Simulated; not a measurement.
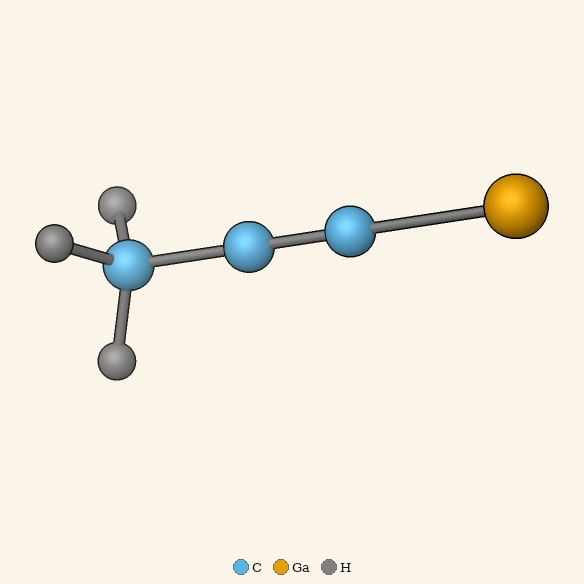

The computed structure is the end point of a PBE0-D4/def2-TZVP optimisation. No frequency run is at hand to confirm it as a minimum. Properties computed with RKS PBE-D4/def2-TZVPP.

What does the calculation give?

The species is C3H3Ga.
- dispersion correction: −13.0 kJ/mol

Time and hardware: a run of the PBE-D4/def2-TZVPP calculation behind this (7 atoms in its input) took 3.1 s on 2 threads of Intel Xeon Platinum 8259CL. The host was shared, and the program was a development build.
